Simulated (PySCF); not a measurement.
## Run report: C4H7NO2Si, NMR shielding calculation

C4H7NO2Si, SMILES CCC(=O)O[SiH2]C#N, computed with GIAO PBE0/pcSseg-1 NMR shielding, non-relativistic, IEF-PCM water (PySCF 2.14.0).

The geometry comes from this level: GFN2-xTB. It belongs to a series of runs on one base structure; here: solvent water; PBE0/pcSseg-1; conv 1e-06. Figures and captions count atoms from 1; the log counts them from 0 in places.

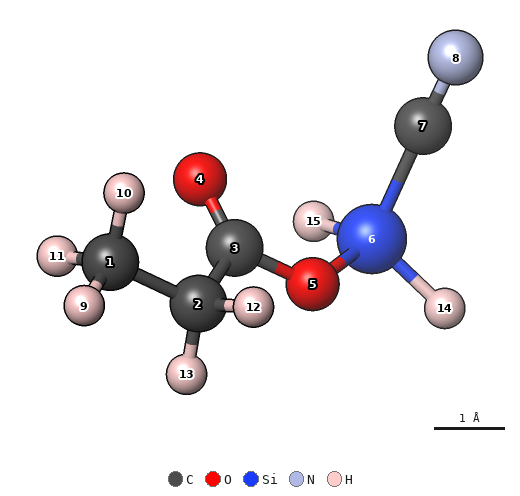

*The structure (ball-and-stick view, seen at a tilt; atoms are numbered from 1 in the order of the input).*

Results in brief

| quantity | value |
| --- | --- |
| outcome | converged |
| total energy | −650.806290 hartree |
| HOMO | −8.58 eV |
| LUMO | −1.02 eV |
| dipole moment | 5.74 D |
| isotropic shielding, C | 3.1 to 176.8 ppm |
| isotropic shielding, O | −94.8 to 145.2 ppm |
| isotropic shielding, Si | 408.1 ppm |
| isotropic shielding, N | −74.1 ppm |
| isotropic shielding, H | 26.4 to 30.6 ppm |
| hardware | 1 CPU thread, shared host |
| wall time | 18 s |
| peak memory | 1 GiB |

Notes

Settings noted for this run: solvent water; PBE0/pcSseg-1; conv 1e-06.

Input
```
{"job": {"kind": "nmr", "xc": "PBE0", "basis": "pcSseg-1", "solvent": "water", "pop": true, "scf": {"conv": 1e-06}}, "charge": 0, "multiplicity": 1}
C     -2.550117     0.587672     0.166485
C     -1.477568    -0.476816    -0.014075
C     -0.111782     0.122017    -0.216660
O      0.149881     1.290564    -0.256666
O      0.831188    -0.817350    -0.363341
Si     2.442810    -0.506127    -0.569010
C      3.117040     0.243803     1.006215
N      3.536165     0.686125     1.975450
H     -3.528329     0.124266     0.263434
H     -2.348092     1.177683     1.056370
H     -2.560805     1.260197    -0.687116
H     -1.424161    -1.133756     0.857617
H     -1.691957    -1.109518    -0.879323
H      2.925234    -1.871558    -0.705218
H      2.686078     0.430785    -1.656075
```

The first line tells a small driver script what to run in PySCF; the rest is the geometry in Å.

Run as:
```bash
OMP_NUM_THREADS=1 python <driver script> task.json out
```

What the program printed
```
final grid: 127776 points
cycle   1  E = -650.6284192678  dE =  1.110e+00  |g| = 9.728e-01  |ddm| = 3.518e+00
cycle   2  E = -650.3252948094  dE =  3.031e-01  |g| = 1.602e+00  |ddm| = 1.598e+00
cycle   3  E = -650.7959338234  dE = -4.706e-01  |g| = 2.278e-01  |ddm| = 1.077e+00
cycle   4  E = -650.8052161213  dE = -9.282e-03  |g| = 7.574e-02  |ddm| = 1.715e-01
cycle   5  E = -650.8061320934  dE = -9.160e-04  |g| = 2.674e-02  |ddm| = 5.248e-02
cycle   6  E = -650.8062774375  dE = -1.453e-04  |g| = 8.003e-03  |ddm| = 2.022e-02
cycle   7  E = -650.8062887488  dE = -1.131e-05  |g| = 2.909e-03  |ddm| = 5.518e-03
cycle   8  E = -650.8062903571  dE = -1.608e-06  |g| = 4.845e-04  |ddm| = 1.873e-03
cycle   9  E = -650.8062904106  dE = -5.349e-08  |g| = 1.258e-04  |ddm| = 4.940e-04
converged SCF energy = -650.8062904106

GIAO shielding tensors (ppm)
atom      isotropic    diamagn.    paramagn.     s11        s22        s33       span
  0 C      176.841     246.653     -69.812    169.175    175.657    185.691     16.516
  1 C      154.932     250.824     -95.892    138.758    144.858    181.182     42.424
  2 C        3.097     253.599    -250.502   -102.583     41.667     70.207    172.790
  3 O      -94.815     406.190    -501.005   -364.653   -213.108    293.316    657.969
  4 O      145.174     401.925    -256.751      0.504    206.369    228.650    228.147
  5 Si     408.103     879.741    -471.639    353.976    424.649    445.683     91.708
  6 C       58.859     262.719    -203.861    -57.243    -53.537    287.356    344.599
  7 N      -74.054     339.821    -413.875   -264.477   -257.666    299.982    564.460
  8 H       30.563      27.251       3.312     25.803     27.883     38.003     12.200
  9 H       30.484      30.152       0.333     26.371     28.650     36.431     10.060
 10 H       30.478      29.625       0.853     26.331     28.693     36.409     10.078
 11 H       28.905      31.266      -2.362     24.140     29.184     33.390      9.250
 12 H       28.904      30.342      -1.438     24.035     29.201     33.476      9.441
 13 H       26.798      27.514      -0.716     23.158     25.239     31.996      8.838
 14 H       26.377      27.999      -1.622     23.472     24.525     31.135      7.663
```

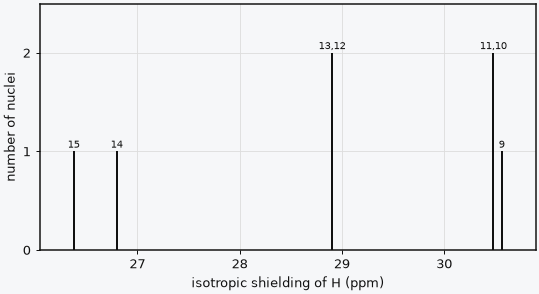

*Isotropic shieldings of the hydrogen nuclei in this fixed geometry, labelled by atom number; shielding grows to the right, so chemical shift grows to the left.*

The least shielded is H15 (26.4 ppm), the most shielded H9 (30.6 ppm).

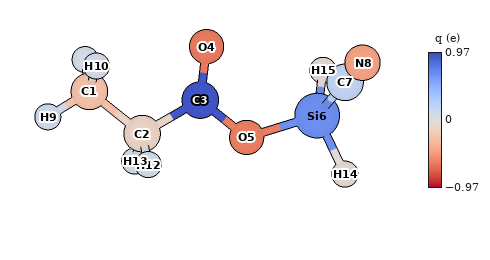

*ESP-fitted charges, as the colour of each atom (ball-and-stick view, seen at a tilt; atoms are numbered from 1 in the order of the input).*

By element: C −0.26 to +0.92, O −0.62 to −0.61, Si +0.65, N −0.44 and H −0.06 to +0.10 e.

Hardware used: one thread of Arm Neoverse V2. The machine was shared with other jobs.
